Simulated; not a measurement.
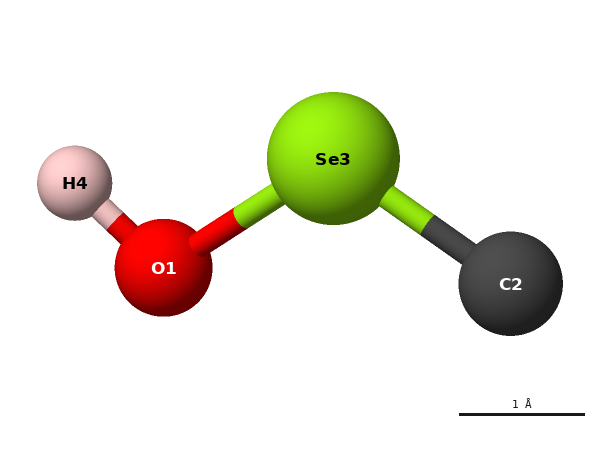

The species is neutral and a spin doublet. The geometry was computed by an optimisation with PBE-D4/def2-SVP. No frequency run is at hand to confirm it as a minimum.

List the bonds and their lengths.

```
  bond  length (Å)
O1–Se3       1.894
 O1–H4       0.983
C2–Se3       1.755
```

Run time: the calculation behind this (4 atoms in its input) needed 9.5 s on 2 threads of Arm Neoverse V2. The host was shared, so the time is rough. The program was a development build.
